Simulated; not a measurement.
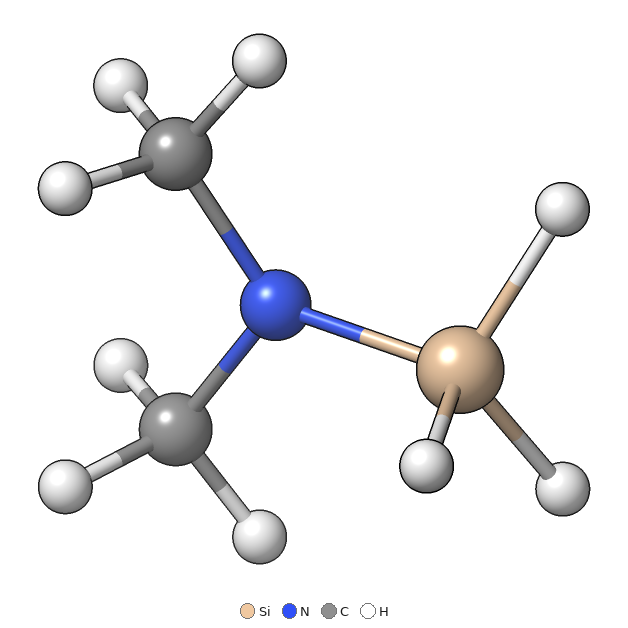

The picture shows a molecular structure as a ball-and-stick model.

The geometry was computed by an optimisation with PBE0-D4/def2-TZVP.

Question: Give the formula.

Answer: C2H9NSi, 13 atoms: 2 carbon, 9 hydrogen, 1 nitrogen and 1 silicon.

Question: How many bonds of each kind are drawn?

Answer: 6 C–H, 3 Si–H, 2 C–N, 1 N–Si. Sticks follow a distance rule.

Question: How many sets of symmetry-equivalent atoms are there?

Answer: 8: 1 Si, 1 N, 2 C, 2 H, 1 H, 2 H, 2 H, 2 H.

More results for the same structure follow; atom numbers are the same in all pictures, views and colours differ.

### Shape

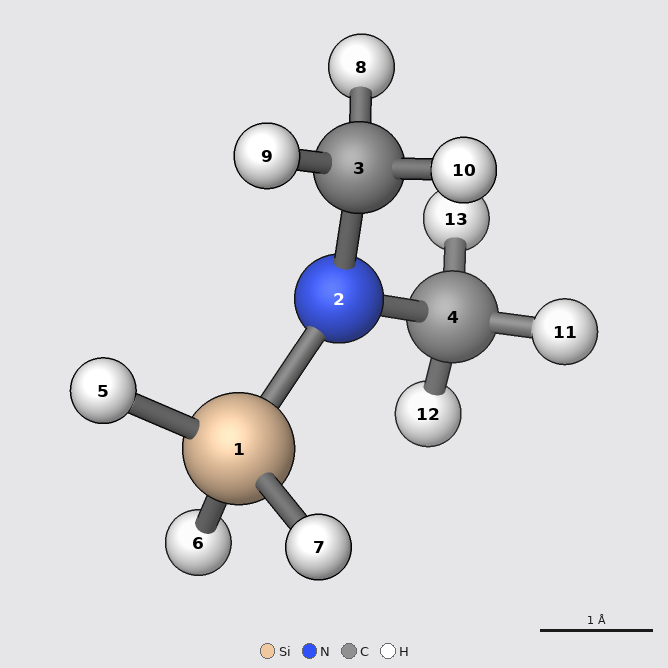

Question: How are the neighbours of atom 3 arranged?

Answer: C3 has 4 neighbours (N2 at 1.44, H8 at 1.10, H9 at 1.09, H10 at 1.10 Å); the arrangement is tetrahedral.

Question: How are the neighbours of atom 1 arranged?

Answer: Si1 has 4 neighbours (N2 at 1.72, H5 at 1.49, H6 at 1.49, H7 at 1.50 Å); the arrangement is tetrahedral.

### Charges

The questions are on Mulliken charges. Level of theory: RKS PBE0-D4/def2-TZVP.

Question: Which atom carries the highest charge (most positive or least negative)?

Answer: Si1 (0.19 e).

Question: And the lowest?

Answer: C3, C4 (−0.30 e).

List the Mulliken charges.

| atom | value (e) |
| --- | --- |
| Si1 | 0.19 |
| N2 | −0.20 |
| C3 | −0.30 |
| C4 | −0.30 |
| H5 | −0.03 |
| H6 | −0.03 |
| H7 | −0.05 |
| H8 | 0.12 |
| H9 | 0.13 |
| H10 | 0.11 |
| H11 | 0.11 |
| H12 | 0.13 |
| H13 | 0.12 |

### Thermal motion

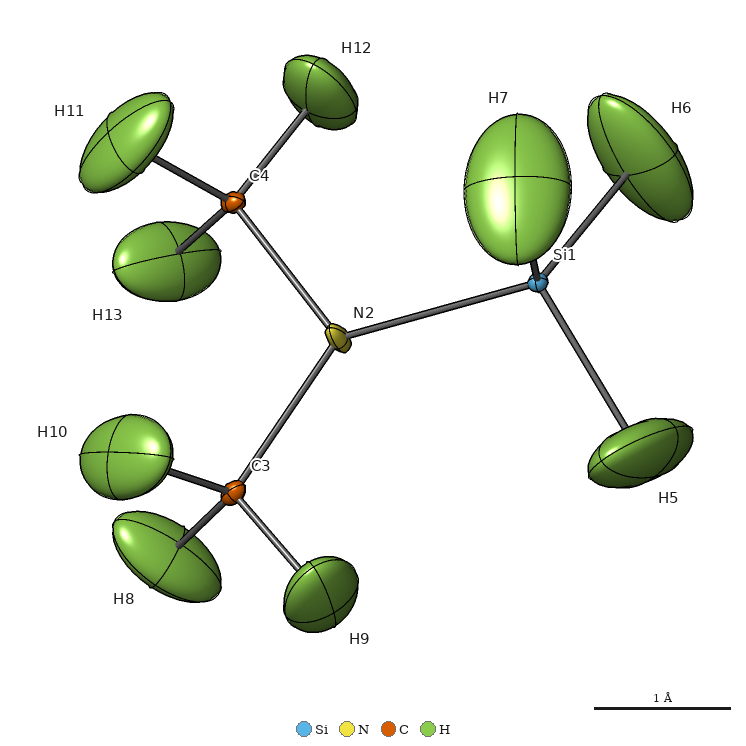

Displacement ellipsoids at the 50 % level, enlarged 1.5 times, from the internal vibrations of the free molecule (harmonic, no overall translation or rotation; no half-axis is drawn under 0.075 Å). Vibrations computed with RKS PBE0-D4/def2-TZVP. Temperature: 100 K.

Give the displacement parameters, one line for each set of equivalent atoms.

```json
{"atom": "Si1", "U_eq (Å²)": "0.00049", "rms amplitudes (Å)": "0.016, 0.022, 0.027"}
{"atom": "N2", "U_eq (Å²)": "0.0027", "rms amplitudes (Å)": "0.031, 0.038, 0.076"}
{"atom": "C3, C4", "U_eq (Å²)": "0.0016", "rms amplitudes (Å)": "0.033, 0.036, 0.048"}
{"atom": "H5, H6", "U_eq (Å²)": "0.0321", "rms amplitudes (Å)": "0.088, 0.153, 0.255"}
{"atom": "H7", "U_eq (Å²)": "0.0361", "rms amplitudes (Å)": "0.088, 0.170, 0.267"}
{"atom": "H8, H13", "U_eq (Å²)": "0.0219", "rms amplitudes (Å)": "0.084, 0.130, 0.204"}
{"atom": "H9, H12", "U_eq (Å²)": "0.0201", "rms amplitudes (Å)": "0.079, 0.131, 0.192"}
{"atom": "H10, H11", "U_eq (Å²)": "0.0229", "rms amplitudes (Å)": "0.078, 0.137, 0.209"}
```

### Dipole moment

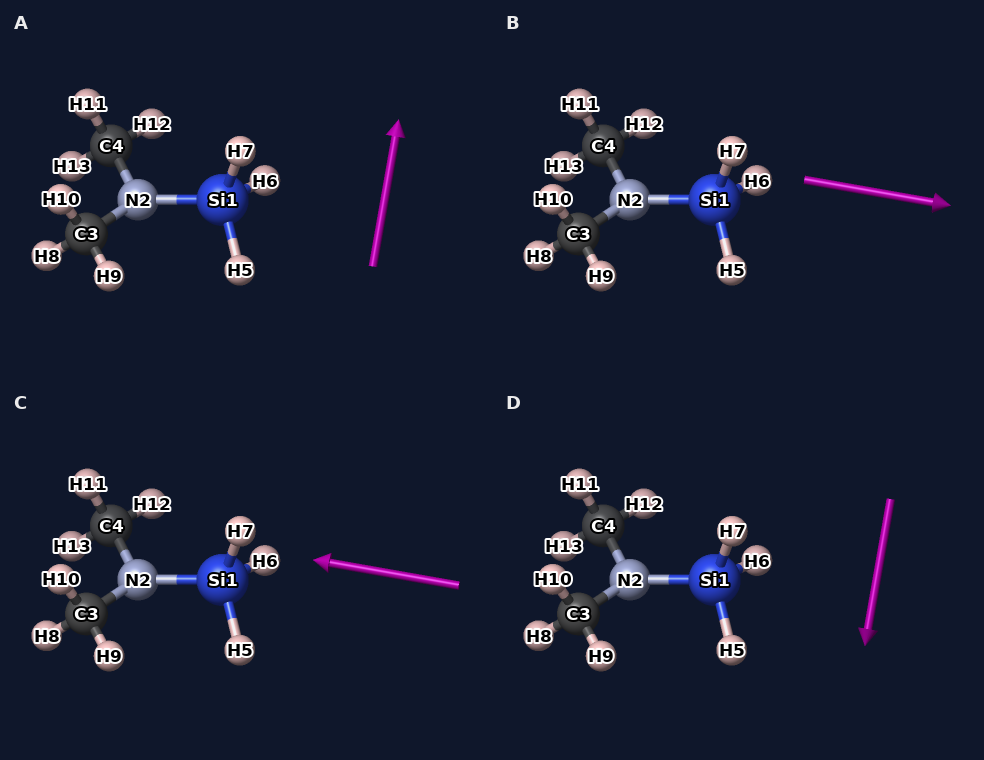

The same molecule four times, each with an arrow. Method: RKS PBE0-D4/def2-TZVP.

Question: Which arrow points along the dipole moment, from the negative to the positive end?

Answer: C. The dipole moment is 1.02 D; it points from the side of H5, H6 to the side of H8, H13 (the outermost atoms at the two ends).

Mulliken values depend strongly on the basis set and can even reverse the polarity of a bond.

Wall-clock times with 13 atoms in the input: PBE0-D4/def2-TZVP relaxation, 11 s; PBE0-D4/def2-TZVP vibrational analysis, 68 s. They ran on one NVIDIA H100 GPU, with 4 threads of AMD EPYC 7R13. Launch command: `dft run in.yaml --threads 4 --pin off --events-out ev --progress --plain --max-ram 41984MiB --backend cuda --devices 0, --max-vram 37GiB`. The times give a sense of scale, and aren't a controlled comparison. The hosts and some GPUs were shared, and the program was a development build.
